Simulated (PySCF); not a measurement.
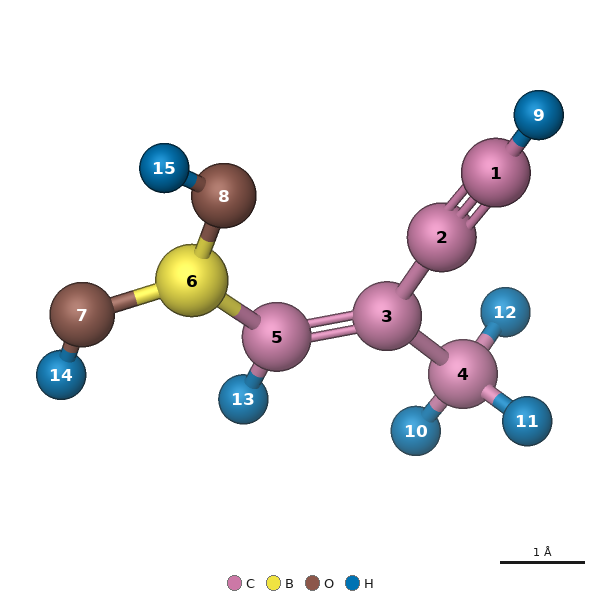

The atoms are numbered. The computed structure is the end point of a GFN2-xTB optimisation. No frequency run is at hand to confirm it as a minimum.

Give the bond lengths.

```tsv
bond	length (Å)	order
C1–C2	1.201	triple
C1–H9	1.049	single
C2–C3	1.415	single
C3–C4	1.502	single
C3–C5	1.342	double
C4–H10	1.087	single
C4–H11	1.090	single
C4–H12	1.090	single
C5–B6	1.566	single
C5–H13	1.087	single
B6–O7	1.370	single
B6–O8	1.350	single
O7–H14	0.955	single
O8–H15	0.958	single
```

The TDDFT B3LYP/def2-SVPD run behind this (15 atoms in its input) took 71 s on one thread of Arm Neoverse N1, with a peak memory of 0.86 GiB. The host was shared with other jobs, which can slow a run.
